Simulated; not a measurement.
## Electronic structure of C$_{4}$H$_{9}$Al (SMILES C1C[CH2][AlH][CH2]1) in real space

```xyz
14

C    -1.1099    0.4288    0.1796
C    -0.2494    1.5924   -0.3421
C     1.1145    1.0907   -0.8550
C    -1.2117   -0.7006   -0.8640
Al    0.5920   -0.6329   -1.6496
H    -2.1018    0.8013    0.4898
H    -0.6373    0.0329    1.0979
H    -0.1430    2.3645    0.4398
H    -0.7927    2.0798   -1.1732
H     1.6294    1.8250   -1.4942
H     1.7966    0.9041   -0.0021
H     1.3701   -1.6386   -2.6094
H    -1.5576   -1.6533   -0.4331
H    -1.9553   -0.4348   -1.6411
```

Geometry: PBE0-D3(BJ)/def2-SVP.

Level of theory: isolated molecule in a Gaussian basis; Kohn-Sham density functional theory, functional PBE0.

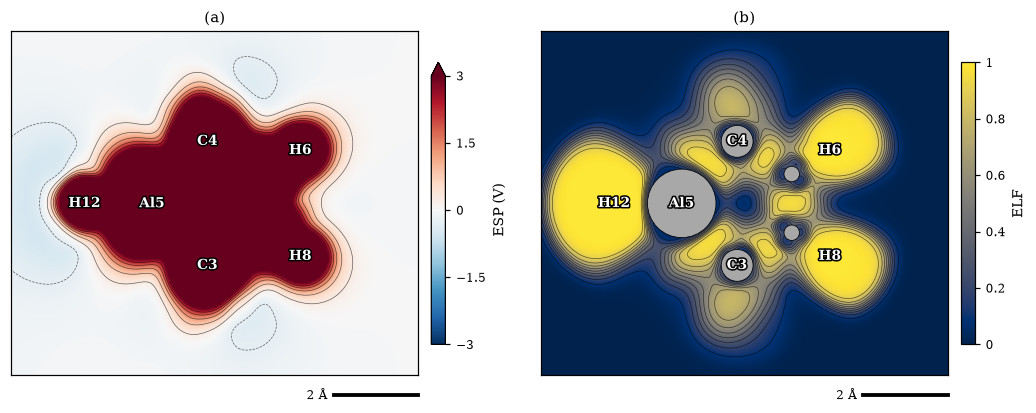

Figure 1. (a) electrostatic potential; (b) electron localisation function on the plane of atoms C3, Al5 and C4. Grey discs cover the atomic cores in the ELF map.

Interpret the plot.

Atoms in the plane: C, Al and H.
C–Al (1.97 Å): the ELF peaks at about 0.95 between the atoms; a polar covalent bond.
Al–H (1.59 Å): the ELF climbs to about 1 towards the hydrogen.
In this plane, outside the dense part of the molecule, the potential is most negative (−0.5 V) near H12.

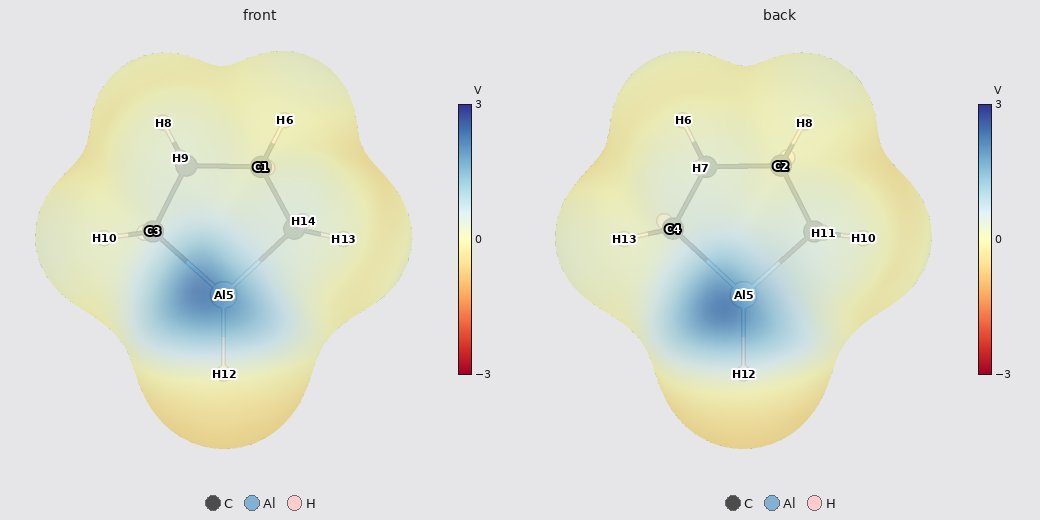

Figure 2. The molecular electrostatic potential painted on the density surface at 0.001 e/bohr³, seen from the front and from behind; red is negative and blue positive.

Which sites attract a positive test charge, and which a negative one?

A positive charge is drawn to the negative regions and a negative charge to the positive ones. The most negative region (about −0.5 V) lies over H12, the most positive (about +2.2 V) over Al5.

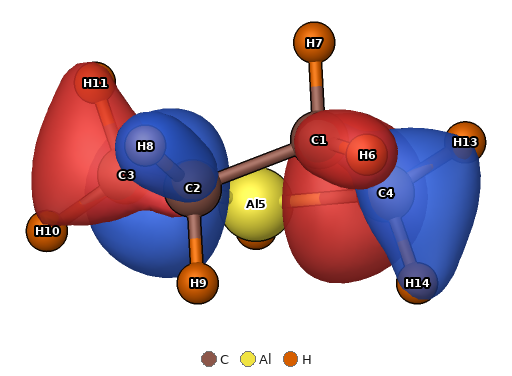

Figure 3. One frontier orbital at ±0.15 Å⁻³ᐟ² (blue and red are the two phases), seen from one side.

Which orbital is it: HOMO or LUMO?

The HOMO, at −6.99 eV. It lies mainly on C4 (about 25 %), C3 (about 25 %) and Al5 (about 20 %).

Cost: the run behind this (14 atoms in its input) needed 6.3 s of wall time on 2 threads of Intel Xeon Platinum 8488C (Sapphire Rapids). The command was `dft run input.yaml --threads 2 --pin off --max-ram 4350MiB --events-out events.jsonl --progress --plain --runs-dir runs`. The host was shared, so the time is rough. The program was a development build.
